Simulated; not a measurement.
## Run report: MoN2, geometry relaxation (part 1 of 2)

The run: geometry relaxation of MoN2 (P6₃/mmc, 6 atoms in the cell). Method and program: DFT PBE+D3(BJ), scalar-relativistic, plane waves, PAW, no spin polarisation.

The structure was built on a prototype by a generator; it need not be a known phase. Figures and captions count atoms from 1; the log counts them from 0 in places.

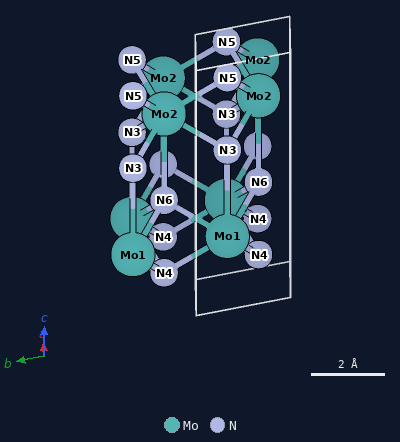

**Figure 1.** The structure as given in the input (ball-and-stick view of the cell of the calculation, repeated 2 × 2 × 1, seen at an oblique angle; atoms are numbered from 1 in the order of the input).

Key numbers:

| quantity | value |
| --- | --- |
| outcome | converged |
| space group (tolerance 0.01 Å) | P6₃/mmc (194) |
| electrons treated | 48 |
| free energy | −11447.2833 eV |
| Fermi energy | 17.074 eV |
| gap on the k-point mesh | none (metallic) |
| pressure | 20.40 GPa |
| final volume | 55.43 Å³ |
| largest force (length of the vector) at the end | under 0.001 eV/Å |
| final cell | a = 3.017 Å, b = 3.017 Å, c = 7.033 Å, α = 90.00°, β = 90.00°, γ = 120.00° |
| hardware | 2 threads of Arm Neoverse V1, 24 GiB of memory available, shared host |
| wall time | 52 s (CPU time 1.7 min) |
| peak memory | 0.44 GiB |

Remarks:

The cell was relaxed to the target pressure of the input; what is minimised is then the enthalpy E + pV.

The input:
```yaml
crystal:
  lattice:
    - [3.0041422438, 0.0, 0.0]
    - [-1.5020711219, 2.6016634997, 0.0]
    - [0.0, 0.0, 7.1167609204]
  atoms:
    - { symbol: Mo, position: [0.3333333333, 0.6666666667, 0.25] }
    - { symbol: Mo, position: [0.6666666667, 0.3333333333, 0.75] }
    - { symbol: "N", position: [0.3333333333, 0.6666666667, 0.6021996911] }
    - { symbol: "N", position: [0.6666666667, 0.3333333333, 0.1021996911] }
    - { symbol: "N", position: [0.3333333333, 0.6666666667, 0.8978003089] }
    - { symbol: "N", position: [0.6666666667, 0.3333333333, 0.3978003089] }
basis:
  ecutwfc: 420
kpoints:
  mp_grid: { grid: [15, 15, 6] }
hamiltonian:
  xc: pbe
  dispersion: d3bj
scf:
  occupations: { method: fermi_dirac, width: 0.1 }
output:
  forces: true
  stress: true
  eigenvalues: true
relax:
  adjacent_minimum: "off"
  f_tol: 0.002
  max_steps: 60
  cell: { stress_tol: 0.02, p_target: 20.4 }
```

Command:
```bash
dft run input.yaml --threads 2 --pin off --max-ram 5120MiB --backend cpu --events-out ev --progress --plain --runs-dir out
```

Log:
```
Engine: dft, aarch64-unknown-linux-gnu
Pseudopotentials: kind: paw
Pseudopotential: Mo, paw, valence charge 14, recommended cutoff 420 eV (normal), Mo.paw
Pseudopotential: N, paw, valence charge 5, recommended cutoff 420 eV (normal), N.paw
Functional definition: PBE
  parameter kappa = 0.804
  parameter beta = 0.06672455060314922
  exchange = pbe_x(kappa = kappa, mu = beta*pi^2/3)
  correlation = pbe_c(beta = beta)
Crystal: 6 atoms, lattice volume = 55.623 Å³
Basis set: ecut = 420 eV, 1043 PW (Γ), exchange–correlation on 48×48×96 points (8 copies of the dense FFT grid, shifted against one another)
Bands: 30, of which v1, the nominal top of the filled ones, is band 24 counted from 1 (23 counted from 0)
Symmetry: 24 space group operations
Space group: P63/mmc (ITA 194), of the structure as read, at distance tolerance 3.8e-5 Å
k-points: 108 of 1350
Non-local potential: Mo, projectors of the file, l = 0: 3, l = 1: 2, l = 2: 2, l = 3: 1
Non-local potential: N, projectors of the file, l = 0: 2, l = 1: 2, l = 2: 1
PAW form: soft (Blöchl's): semilocal exchange-correlation on the pseudo side does not see the compensation charge
PAW one-centre angular grid: Mo, 590 points (default); XC on 64 Gauss nodes
PAW one-centre angular grid: N, 110 points (default); XC on 64 Gauss nodes
Initial density: superposition of atomic densities (neutral atoms: chi_scale 0, normalization atom), corrected by the library's trained network
Initial wavefunctions: pseudopotential atomic-orbital guess
Functional: x = pbe(κ = 0.804, μ = 0.2195149727645171), c = pbe(β = 0.06672455060314922)
SCF iter   1: F=—  HF=-11447.337087 eV  |F-HF|=—  |Δ(HF+E_count)|=         —  Δρ=1.73e-2  dr2=2.47e-1  ethr=1.77e-3  ⟨swp⟩=5.7  Hψ=13430  notcnv=0
preconditioner: auto → Kerker (q_TF=auto, 2.662 Å⁻¹)  [metal: Δε(μ)=0.029 eV  Ē_g=9.307 eV  σ=0.100 eV  W_gap=0.07  n_scr=24 (ndim 8)  ℏωp=28.2 eV  f_vac=0.000  D(μ)=1.37/eV (n_scr^D=4)]
SCF iter   2: F=—  HF=-11447.314184 eV  |F-HF|=—  |Δ(HF+E_count)|=   2.29e-2  Δρ=8.90e-3  dr2=6.62e-2  ethr=5.16e-4  ⟨swp⟩=1.1  Hψ=4116  notcnv=0
SCF iter   3: F=—  HF=-11447.303726 eV  |F-HF|=—  |Δ(HF+E_count)|=   1.05e-2  Δρ=1.85e-3  dr2=3.21e-3  ethr=1.38e-4  ⟨swp⟩=2.1  Hψ=4177  notcnv=0
SCF iter   4: F=—  HF=-11447.302965 eV  |F-HF|=—  |Δ(HF+E_count)|=   7.60e-4  Δρ=4.80e-4  dr2=1.13e-4  ethr=6.68e-6  ⟨swp⟩=2.1  Hψ=4462  notcnv=0
SCF iter   5: F=—  HF=-11447.303010 eV  |F-HF|=—  |Δ(HF+E_count)|=   4.41e-5  Δρ=9.77e-5  dr2=4.99e-6  ethr=2.36e-7  ⟨swp⟩=2.5  Hψ=5500  notcnv=0
SCF iter   6: F=—  HF=-11447.302953 eV  |F-HF|=—  |Δ(HF+E_count)|=   5.71e-5  Δρ=2.52e-5  dr2=3.44e-7  ethr=1.04e-8  ⟨swp⟩=2.1  Hψ=4872  notcnv=0
SCF iter   7: F=-11447.302953 eV  HF=-11447.302953 eV  |F-HF|=7.43e-9  |Δ(HF+E_count)|=   5.38e-7  Δρ=6.13e-6  dr2=2.18e-8  ethr=2.08e-10  ⟨swp⟩=5.0  Hψ=12770  notcnv=0
SCF 1 converged in 7 iterations: F = -11447.302953 eV  dr2 = 2.18e-8
  greatest PAW one-centre occupation: 0.998 electrons in one spin orbital (limit 2), on the Mo atom at site 1 (counted from 0), in its partial waves of l = 0
relax step   1: F+E_penalty+E_count = -11447.30295305 eV  Δ(F+E_penalty+E_count) = +0.000e0 eV  max|allowed force component| = 5.143e-2 eV/Å  Δτ_max = 0.0000 Å  P = +20.444 GPa  Ω = 55.623 Å³  (7 SCF iters, dr2 threshold 1.00e-7 eV, accepted)
Crystal: 6 atoms, lattice volume = 55.565 Å³
Initial density: handed on by an earlier stage of this run
Initial wavefunctions: those handed on with the density
iter 1 solved again at ethr=2.84e-6 eV; its pass at ethr=3.10e-3 eV (dr2=1.36e-3 eV) is discarded
SCF iter   1: F=—  HF=-11447.298716 eV  |F-HF|=—  |Δ(HF+E_count)|=         —  Δρ=1.26e-3  dr2=1.22e-3  ethr=2.84e-6  ⟨swp⟩=2.4  Hψ=17749  notcnv=0
preconditioner: auto → Kerker (q_TF=auto, 2.663 Å⁻¹)  [metal: Δε(μ)=0.026 eV  Ē_g=9.383 eV  σ=0.100 eV  W_gap=0.07  n_scr=24 (ndim 8)  ℏωp=28.2 eV  f_vac=0.002  D(μ)=1.28/eV (n_scr^D=4)]
SCF iter   2: F=—  HF=-11447.298531 eV  |F-HF|=—  |Δ(HF+E_count)|=   1.85e-4  Δρ=5.61e-4  dr2=2.71e-4  ethr=2.54e-6  ⟨swp⟩=1.1  Hψ=3265  notcnv=0
SCF iter   3: F=—  HF=-11447.298412 eV  |F-HF|=—  |Δ(HF+E_count)|=   1.19e-4  Δρ=1.57e-4  dr2=2.56e-5  ethr=5.65e-7  ⟨swp⟩=2.3  Hψ=4355  notcnv=0
SCF iter   4: F=—  HF=-11447.298406 eV  |F-HF|=—  |Δ(HF+E_count)|=   5.84e-6  Δρ=4.70e-5  dr2=8.47e-7  ethr=5.33e-8  ⟨swp⟩=2.0  Hψ=4349  notcnv=0
iter 5 did not close the SCF: its close was put off for the readings that it lacked (scf_convergence_deferred on its scf_iter line)
SCF iter   5: F=-11447.298406 eV  HF=-11447.298406 eV  |F-HF|=6.23e-9  |Δ(HF+E_count)|=   1.02e-7  Δρ=1.09e-5  dr2=5.16e-8  ethr=1.76e-9  ⟨swp⟩=2.2  Hψ=4997  notcnv=0
SCF iter   6: F=-11447.298406 eV  HF=-11447.298406 eV  |F-HF|=6.33e-10  |Δ(HF+E_count)|=   1.30e-8  Δρ=1.73e-6  dr2=1.78e-9  ethr=1.08e-10  ⟨swp⟩=2.5  Hψ=10055  notcnv=0
SCF 2 converged in 6 iterations: F = -11447.298406 eV  dr2 = 1.78e-9
relax step   2: F+E_penalty+E_count = -11447.29840639 eV  Δ(F+E_penalty+E_count) = +4.547e-3 eV  max|allowed force component| = 4.015e-2 eV/Å  Δτ_max = 0.0023 Å  P = +20.399 GPa  Ω = 55.565 Å³  energy of the carried Pulay correction = +2.274e-4 eV  (6 SCF iters, dr2 threshold 6.00e-7 eV, accepted)
Crystal: 6 atoms, lattice volume = 55.378 Å³
Basis set: ecut = 420 eV, 1055 PW (Γ), exchange–correlation on 48×48×96 points (8 copies of the dense FFT grid, shifted against one another)
iter 1 solved again at ethr=8.41e-6 eV; its pass at ethr=3.10e-3 eV (dr2=4.03e-3 eV) is discarded
SCF iter   1: F=—  HF=-11447.277770 eV  |F-HF|=—  |Δ(HF+E_count)|=         —  Δρ=2.38e-3  dr2=4.11e-3  ethr=8.41e-6  ⟨swp⟩=1.7  Hψ=18257  notcnv=0
preconditioner: auto → Kerker (q_TF=auto, 2.664 Å⁻¹)  [metal: Δε(μ)=0.015 eV  Ē_g=9.405 eV  σ=0.100 eV  W_gap=0.04  n_scr=22 (ndim 8)  ℏωp=28.2 eV  f_vac=0.002  D(μ)=1.26/eV (n_scr^D=4)]
SCF iter   2: F=—  HF=-11447.277180 eV  |F-HF|=—  |Δ(HF+E_count)|=   5.90e-4  Δρ=1.07e-3  dr2=9.12e-4  ethr=8.41e-6  ⟨swp⟩=1.2  Hψ=3281  notcnv=0
SCF iter   3: F=—  HF=-11447.276969 eV  |F-HF|=—  |Δ(HF+E_count)|=   2.11e-4  Δρ=2.39e-4  dr2=4.72e-5  ethr=1.90e-6  ⟨swp⟩=2.4  Hψ=4129  notcnv=0
SCF iter   4: F=—  HF=-11447.276945 eV  |F-HF|=—  |Δ(HF+E_count)|=   2.34e-5  Δρ=6.48e-5  dr2=1.67e-6  ethr=9.83e-8  ⟨swp⟩=2.1  Hψ=4332  notcnv=0
iter 5 did not close the SCF: its close was put off for the readings that it lacked (scf_convergence_deferred on its scf_iter line)
SCF iter   5: F=-11447.276945 eV  HF=-11447.276945 eV  |F-HF|=1.77e-8  |Δ(HF+E_count)|=   1.53e-7  Δρ=1.28e-5  dr2=6.56e-8  ethr=3.48e-9  ⟨swp⟩=2.1  Hψ=4772  notcnv=0
SCF iter   6: F=-11447.276945 eV  HF=-11447.276945 eV  |F-HF|=1.44e-9  |Δ(HF+E_count)|=   2.58e-8  Δρ=2.03e-6  dr2=1.85e-9  ethr=1.37e-10  ⟨swp⟩=2.5  Hψ=10533  notcnv=0
SCF 3 converged in 6 iterations: F = -11447.276945 eV  dr2 = 1.85e-9
relax step   3: F+E_penalty+E_count = -11447.27694513 eV  Δ(F+E_penalty+E_count) = +2.146e-2 eV  max|allowed force component| = 3.310e-3 eV/Å  Δτ_max = 0.0055 Å  P = +20.776 GPa  Ω = 55.378 Å³  energy of the carried Pulay correction = +9.631e-4 eV  (6 SCF iters, dr2 threshold 6.00e-7 eV, accepted)
Crystal: 6 atoms, lattice volume = 55.582 Å³
iter 1 solved again at ethr=3.46e-6 eV; its pass at ethr=3.10e-3 eV (dr2=1.66e-3 eV) is discarded
SCF iter   1: F=—  HF=-11447.300838 eV  |F-HF|=—  |Δ(HF+E_count)|=         —  Δρ=1.61e-3  dr2=1.49e-3  ethr=3.46e-6  ⟨swp⟩=2.3  Hψ=17273  notcnv=0
preconditioner: auto → Kerker (q_TF=auto, 2.662 Å⁻¹)  [metal: Δε(μ)=0.012 eV  Ē_g=9.358 eV  σ=0.100 eV  W_gap=0.03  n_scr=22 (ndim 8)  ℏωp=28.2 eV  f_vac=0.002  D(μ)=1.27/eV (n_scr^D=4)]
SCF iter   2: F=—  HF=-11447.300594 eV  |F-HF|=—  |Δ(HF+E_count)|=   2.44e-4  Δρ=6.49e-4  dr2=2.38e-4  ethr=3.10e-6  ⟨swp⟩=2.0  Hψ=4220  notcnv=0
SCF iter   3: F=—  HF=-11447.300540 eV  |F-HF|=—  |Δ(HF+E_count)|=   5.35e-5  Δρ=1.21e-4  dr2=7.03e-6  ethr=4.96e-7  ⟨swp⟩=2.1  Hψ=4362  notcnv=0
iter 4 did not close the SCF: its close was put off for the readings that it lacked (scf_convergence_deferred on its scf_iter line)
SCF iter   4: F=-11447.300540 eV  HF=-11447.300540 eV  |F-HF|=5.88e-8  |Δ(HF+E_count)|=   2.88e-7  Δρ=2.76e-5  dr2=3.98e-7  ethr=1.46e-8  ⟨swp⟩=2.3  Hψ=4936  notcnv=0
iter 5 did not close the SCF: its close was put off for the readings that it lacked (scf_convergence_deferred on its scf_iter line)
SCF iter   5: F=-11447.300540 eV  HF=-11447.300540 eV  |F-HF|=1.53e-8  |Δ(HF+E_count)|=   1.53e-7  Δρ=7.20e-6  dr2=2.90e-8  ethr=8.30e-10  ⟨swp⟩=2.1  Hψ=4545  notcnv=0
SCF iter   6: F=-11447.300540 eV  HF=-11447.300540 eV  |F-HF|=7.15e-10  |Δ(HF+E_count)|=   2.17e-8  Δρ=1.97e-6  dr2=3.10e-9  ethr=6.04e-11  ⟨swp⟩=2.1  Hψ=9886  notcnv=0
SCF 4 converged in 6 iterations: F = -11447.300540 eV  dr2 = 3.10e-9
relax step   4: F+E_penalty+E_count = -11447.30054015 eV  Δ(F+E_penalty+E_count) = -2.360e-2 eV  max|allowed force component| = 1.272e-1 eV/Å  Δτ_max = 0.0029 Å  P = +18.984 GPa  Ω = 55.582 Å³  energy of the carried Pulay correction = +1.621e-4 eV  (6 SCF iters, dr2 threshold 4.09e-7 eV, rejected (line search))
Crystal: 6 atoms, lattice volume = 55.478 Å³
iter 1 solved again at ethr=2.11e-6 eV; its pass at ethr=3.10e-3 eV (dr2=1.01e-3 eV) is discarded
SCF iter   1: F=—  HF=-11447.289407 eV  |F-HF|=—  |Δ(HF+E_count)|=         —  Δρ=1.34e-3  dr2=9.16e-4  ethr=2.11e-6  ⟨swp⟩=2.0  Hψ=16970  notcnv=0
preconditioner: auto → Kerker (q_TF=auto, 2.663 Å⁻¹)  [metal: Δε(μ)=0.007 eV  Ē_g=9.392 eV  σ=0.100 eV  W_gap=0.02  n_scr=22 (ndim 8)  ℏωp=28.2 eV  f_vac=0.002  D(μ)=1.28/eV (n_scr^D=4)]
SCF iter   2: F=—  HF=-11447.289252 eV  |F-HF|=—  |Δ(HF+E_count)|=   1.55e-4  Δρ=5.64e-4  dr2=1.54e-4  ethr=1.91e-6  ⟨swp⟩=2.2  Hψ=4448  notcnv=0
SCF iter   3: F=—  HF=-11447.289218 eV  |F-HF|=—  |Δ(HF+E_count)|=   3.37e-5  Δρ=1.07e-4  dr2=5.63e-6  ethr=3.20e-7  ⟨swp⟩=2.1  Hψ=4231  notcnv=0
SCF iter   4: F=—  HF=-11447.289201 eV  |F-HF|=—  |Δ(HF+E_count)|=   1.70e-5  Δρ=2.34e-5  dr2=2.45e-7  ethr=1.17e-8  ⟨swp⟩=2.3  Hψ=4943  notcnv=0
SCF iter   5: F=—  HF=-11447.289202 eV  |F-HF|=—  |Δ(HF+E_count)|=   1.08e-6  Δρ=4.98e-6  dr2=1.05e-8  ethr=5.10e-10  ⟨swp⟩=2.5  Hψ=5175  notcnv=0
SCF iter   6: F=—  HF=-11447.289202 eV  |F-HF|=—  |Δ(HF+E_count)|=   7.05e-9  Δρ=1.30e-6  dr2=1.15e-9  ethr=2.19e-11  ⟨swp⟩=2.0  Hψ=4939  notcnv=0
SCF iter   7: F=—  HF=-11447.289202 eV  |F-HF|=—  |Δ(HF+E_count)|=  6.97e-10  Δρ=3.22e-7  dr2=7.72e-11  ethr=2.40e-12  ⟨swp⟩=2.0  Hψ=4539  notcnv=0
SCF iter   8: F=-11447.289202 eV  HF=-11447.289202 eV  |F-HF|=1.82e-12  |Δ(HF+E_count)|=  6.18e-11  Δρ=8.88e-8  dr2=5.22e-12  ethr=1.00e-12  ⟨swp⟩=6.0  Hψ=14329  notcnv=0
SCF 5 converged in 8 iterations: F = -11447.289202 eV  dr2 = 5.22e-12
relax step   5: F+E_penalty+E_count = -11447.28920206 eV  Δ(F+E_penalty+E_count) = -1.226e-2 eV  max|allowed force component| = 1.363e-2 eV/Å  Δτ_max = 0.0013 Å  P = +20.225 GPa  Ω = 55.478 Å³  energy of the carried Pulay correction = +5.721e-4 eV  (8 SCF iters, accepted)
Crystal: 6 atoms, lattice volume = 55.444 Å³
iter 1 solved again at ethr=1.61e-8 eV; its pass at ethr=3.10e-3 eV (dr2=7.74e-6 eV) is discarded
SCF iter   1: F=—  HF=-11447.285182 eV  |F-HF|=—  |Δ(HF+E_count)|=         —  Δρ=1.37e-4  dr2=8.28e-6  ethr=1.61e-8  ⟨swp⟩=3.2  Hψ=18592  notcnv=0
preconditioner: auto → Kerker (q_TF=auto, 2.664 Å⁻¹)  [metal: Δε(μ)=0.015 eV  Ē_g=9.392 eV  σ=0.100 eV  W_gap=0.04  n_scr=22 (ndim 8)  ℏωp=28.2 eV  f_vac=0.002  D(μ)=1.28/eV (n_scr^D=4)]
SCF iter   2: F=—  HF=-11447.285166 eV  |F-HF|=—  |Δ(HF+E_count)|=   1.61e-5  Δρ=7.59e-5  dr2=2.96e-6  ethr=1.61e-8  ⟨swp⟩=1.0  Hψ=3240  notcnv=0
iter 3 did not close the SCF: its close was put off for the readings that it lacked (scf_convergence_deferred on its scf_iter line)
SCF iter   3: F=-11447.285165 eV  HF=-11447.285165 eV  |F-HF|=4.00e-8  |Δ(HF+E_count)|=   7.42e-7  Δρ=1.46e-5  dr2=1.53e-7  ethr=6.16e-9  ⟨swp⟩=2.6  Hψ=5152  notcnv=0
iter 4 did not close the SCF: its close was put off for the readings that it lacked (scf_convergence_deferred on its scf_iter line)
SCF iter   4: F=-11447.285165 eV  HF=-11447.285165 eV  |F-HF|=3.53e-9  |Δ(HF+E_count)|=   1.14e-8  Δρ=4.84e-6  dr2=1.42e-8  ethr=3.18e-10  ⟨swp⟩=2.0  Hψ=4693  notcnv=0
iter 5 did not close the SCF: its close was put off for the readings that it lacked (scf_convergence_deferred on its scf_iter line)
SCF iter   5: F=-11447.285165 eV  HF=-11447.285165 eV  |F-HF|=3.17e-10  |Δ(HF+E_count)|=   2.40e-9  Δρ=1.15e-6  dr2=7.67e-10  ethr=2.95e-11  ⟨swp⟩=2.0  Hψ=4397  notcnv=0
SCF iter   6: F=-11447.285165 eV  HF=-11447.285165 eV  |F-HF|=4.37e-11  |Δ(HF+E_count)|=  4.91e-10  Δρ=2.97e-7  dr2=5.32e-11  ethr=1.60e-12  ⟨swp⟩=1.0  Hψ=8260  notcnv=0
SCF 6 converged in 6 iterations: F = -11447.285165 eV  dr2 = 5.32e-11
relax step   6: F+E_penalty+E_count = -11447.28516517 eV  Δ(F+E_penalty+E_count) = +4.037e-3 eV  max|allowed force component| = 1.053e-4 eV/Å  Δτ_max = 0.0006 Å  P = +20.400 GPa  Ω = 55.444 Å³  energy of the carried Pulay correction = +7.028e-4 eV  (6 SCF iters, dr2 threshold 1.62e-7 eV, accepted)
Initial wavefunctions: pseudopotential atomic-orbital guess (no wavefunctions were taken with the density)
iter 1 solved again at ethr=1.02e-7 eV; its pass at ethr=3.10e-3 eV (dr2=4.91e-5 eV) is discarded
SCF iter   1: F=—  HF=-11447.284781 eV  |F-HF|=—  |Δ(HF+E_count)|=         —  Δρ=8.02e-5  dr2=2.35e-7  ethr=1.02e-7  ⟨swp⟩=3.5  Hψ=22186  notcnv=0
SCF iter   2: F=—  HF=-11447.284771 eV  |F-HF|=—  |Δ(HF+E_count)|=   1.06e-5  Δρ=4.20e-5  dr2=6.41e-8  ethr=4.90e-10  ⟨swp⟩=2.0  Hψ=5132  notcnv=0
SCF iter   3: F=—  HF=-11447.284772 eV  |F-HF|=—  |Δ(HF+E_count)|=   1.40e-6  Δρ=1.71e-6  dr2=5.55e-10  ethr=1.33e-10  ⟨swp⟩=2.0  Hψ=4978  notcnv=0
SCF iter   4: F=—  HF=-11447.284772 eV  |F-HF|=—  |Δ(HF+E_count)|=  4.57e-10  Δρ=5.18e-7  dr2=5.48e-11  ethr=1.16e-12  ⟨swp⟩=2.4  Hψ=5356  notcnv=0
iter 5 did not close the SCF: its close was put off for the readings that it lacked (scf_convergence_deferred on its scf_iter line)
SCF iter   5: F=-11447.284772 eV  HF=-11447.284772 eV  |F-HF|=7.28e-12  |Δ(HF+E_count)|=  4.73e-11  Δρ=1.02e-7  dr2=3.66e-12  ethr=1.00e-12  ⟨swp⟩=1.0  Hψ=3240  notcnv=0
iter 6 did not close the SCF: its close was put off for the readings that it lacked (scf_convergence_deferred on its scf_iter line)
SCF iter   6: F=-11447.284772 eV  HF=-11447.284772 eV  |F-HF|=0.00e0  |Δ(HF+E_count)|=  7.28e-12  Δρ=2.55e-8  dr2=4.95e-13  ethr=1.00e-12  ⟨swp⟩=1.0  Hψ=3240  notcnv=0
iter 7 did not close the SCF: its close was put off for the readings that it lacked (scf_convergence_deferred on its scf_iter line)
SCF iter   7: F=-11447.284772 eV  HF=-11447.284772 eV  |F-HF|=0.00e0  |Δ(HF+E_count)|=    0.00e0  Δρ=8.74e-9  dr2=4.59e-14  ethr=1.00e-12  ⟨swp⟩=1.0  Hψ=3240  notcnv=0
iter 8 did not close the SCF: its close was put off for the readings that it lacked (scf_convergence_deferred on its scf_iter line)
SCF iter   8: F=-11447.284772 eV  HF=-11447.284772 eV  |F-HF|=0.00e0  |Δ(HF+E_count)|=  1.82e-12  Δρ=3.05e-9  dr2=4.70e-15  ethr=1.00e-12  ⟨swp⟩=1.0  Hψ=3240  notcnv=0
SCF iter   9: F=-11447.284772 eV  HF=-11447.284772 eV  |F-HF|=3.64e-12  |Δ(HF+E_count)|=  5.46e-12  Δρ=6.68e-10  dr2=1.37e-16  ethr=1.00e-12  ⟨swp⟩=2.0  Hψ=8404  notcnv=0
SCF 7 converged in 9 iterations: F = -11447.284772 eV  dr2 = 1.37e-16
relax step   7: F+E_penalty+E_count = -11447.28477194 eV  Δ(F+E_penalty+E_count) = +3.932e-4 eV  max|allowed force component| = 4.806e-5 eV/Å  Δτ_max = 0.0000 Å  P = +20.383 GPa  Ω = 55.444 Å³  stress off target by 1.19e-1 GPa  SCF on the basis re-selected at this cell (its energy is not comparable with the rows above)  (9 SCF iters)
basis re-selected at this cell: Δ(F+E_penalty+E_count) = +3.932e-4 eV, ΔP = -0.016 GPa vs the last step (what re-selecting the basis moved, of the pressure what is left beyond the Pulay correction that the steps carried, after the strain that the cell walked since its last selection, with what the two solves' SCF thresholds leave and, on support functions, any second-order correction that the steps lacked; it is no measure of the basis error at this ecutwfc). This SCF's stress stands 1.19e-1 GPa from its target on what of the cell is left free (relax.cell.stress_tol is 2.00e-2 GPa) and its largest allowed force component is 4.81e-5 eV/Å (relax.f_tol is 2.00e-3 eV/Å): not within both, so this SCF does not close the relaxation
```
